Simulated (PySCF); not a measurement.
**Run report: C$_{5}$H$_{10}$, NMR shielding calculation**

C$_{5}$H$_{10}$ (cyclopentane), SMILES C1CCCC1, computed with GIAO PBE0/aug-cc-pVDZ NMR shielding, non-relativistic, gas phase (PySCF 2.14.0).

The geometry comes from this level: GFN2-xTB. Figures and captions count atoms from 1; the log counts them from 0 in places.

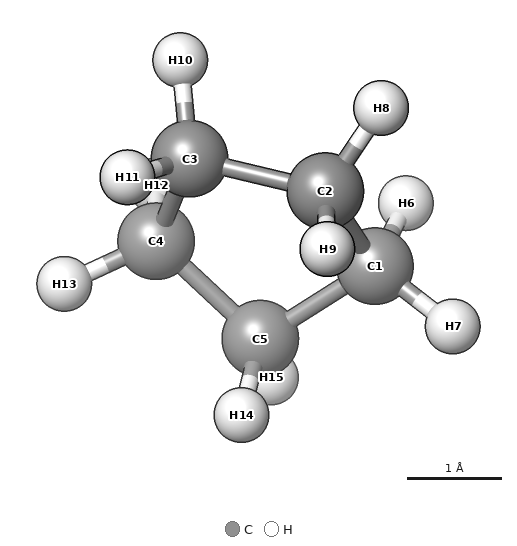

Fig. 1: The structure as given in the input (ball-and-stick view, seen at a tilt; atoms are numbered from 1 in the order of the input).

**Input file**
```
{"job": {"kind": "nmr", "xc": "PBE0", "basis": "aug-cc-pVDZ", "pop": false}, "charge": 0, "multiplicity": 1}
C      0.444717     0.848282     0.843345
C      1.268415    -0.176577     0.063900
C      0.236797    -1.147951    -0.537015
C     -1.135257    -0.471246    -0.369492
C     -0.822535     0.977115     0.005440
H      0.195114     0.458072     1.831471
H      0.969123     1.794802     0.968826
H      1.993826    -0.687745     0.695423
H      1.816285     0.327883    -0.733397
H      0.256323    -2.108372    -0.022267
H      0.454354    -1.335393    -1.588187
H     -1.690167    -0.945894     0.440968
H     -1.739300    -0.540681    -1.273051
H     -0.611699     1.561556    -0.891744
H     -1.640409     1.454139     0.543868
```

The first line tells a small driver script what to run in PySCF; the rest is the geometry in Å.

Run on 1 CPU thread, shared host.

Run as:
```bash
OMP_NUM_THREADS=1 python <driver script> task.json out
```

**Log**
```
coarse grid: 11632 points
cycle   1  E = -196.2810349289  dE =  4.816e-01  |g| = 3.866e-01  |ddm| = 1.114e+01
cycle   2  E = -196.2590797695  dE =  2.196e-02  |g| = 4.944e-01  |ddm| = 2.678e+00
cycle   3  E = -196.3236594046  dE = -6.458e-02  |g| = 3.238e-02  |ddm| = 1.402e+00
cycle   4  E = -196.3239013560  dE = -2.420e-04  |g| = 5.582e-03  |ddm| = 1.152e-01
cycle   5  E = -196.3239095355  dE = -8.179e-06  |g| = 6.084e-04  |ddm| = 3.114e-02
final grid: 109760 points
cycle   6  E = -196.3325562877  dE = -3.250e-05  |g| = 8.884e-03  |ddm| = 3.746e-01
cycle   7  E = -196.3325421053  dE =  1.418e-05  |g| = 1.165e-02  |ddm| = 7.450e-02
cycle   8  E = -196.3325772949  dE = -3.519e-05  |g| = 3.563e-04  |ddm| = 3.596e-02
cycle   9  E = -196.3325773263  dE = -3.143e-08  |g| = 5.112e-05  |ddm| = 1.057e-03
cycle  10  E = -196.3325773269  dE = -5.683e-10  |g| = 2.128e-05  |ddm| = 2.555e-04
```

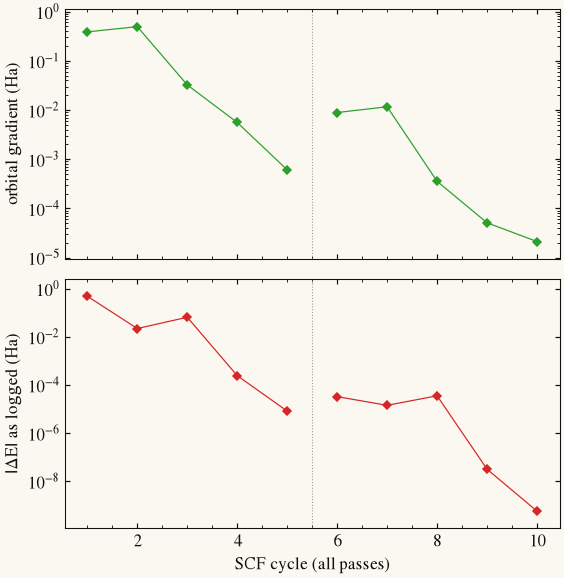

Fig. 2: Convergence of the self-consistent field: orbital gradient and size of the energy change against the SCF cycle. The dotted line marks the change from a coarse to the final integration grid. The first 5 cycles use a coarse grid, the final grid takes over at cycle 6, and the field converges after 10 cycles in all.

```
converged SCF energy = -196.3325773269

GIAO shielding tensors (ppm)
atom      isotropic    diamagn.    paramagn.     s11        s22        s33       span
  0 C      166.535     212.845     -46.310    144.181    174.687    180.738     36.558
  1 C      169.688     210.931     -41.242    143.561    179.791    185.713     42.152
  2 C      173.592     213.799     -40.207    144.455    186.111    190.210     45.755
  3 C      169.741     210.930     -41.189    143.607    179.857    185.759     42.152
  4 C      166.540     212.857     -46.317    144.163    174.709    180.748     36.585
  5 H       30.463      27.398       3.065     25.800     28.299     37.289     11.490
  6 H       29.897      28.288       1.609     25.485     27.343     36.863     11.378
  7 H       29.888      27.991       1.896     25.234     27.775     36.655     11.422
  8 H       30.307      27.805       2.502     24.989     28.612     37.320     12.331
  9 H       30.056      26.970       3.086     24.804     28.375     36.989     12.184
 10 H       30.057      26.971       3.086     24.806     28.377     36.988     12.182
 11 H       30.309      27.805       2.504     24.991     28.614     37.324     12.333
 12 H       29.891      27.984       1.907     25.236     27.777     36.661     11.425
 13 H       30.463      27.390       3.073     25.797     28.302     37.291     11.495
 14 H       29.897      28.294       1.604     25.481     27.346     36.864     11.383
```

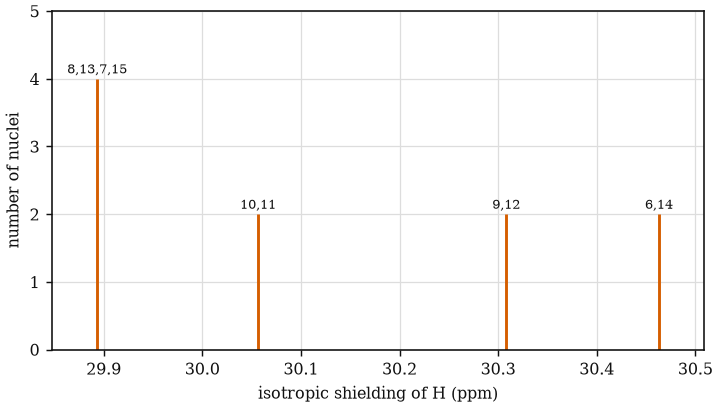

Fig. 3: Isotropic shieldings of the hydrogen nuclei in this fixed geometry, labelled by atom number; shielding grows to the right, so chemical shift grows to the left. The least shielded is H8 (29.9 ppm), the most shielded H14 (30.5 ppm).

**Key numbers**

- outcome: converged
- total energy: −196.332577 hartree
- HOMO: −8.71 eV
- LUMO: −0.03 eV
- dipole moment: 0.02 D
- isotropic shielding, C: 166.5 to 173.6 ppm
- isotropic shielding, H: 29.9 to 30.5 ppm
- wall time: 21 s
- peak memory: 0.71 GiB

Settings chosen away from the usual ones: PBE0/aug-cc-pVDZ.

Hardware used: one thread of Intel Xeon Platinum 8488C. The machine was shared with other jobs.
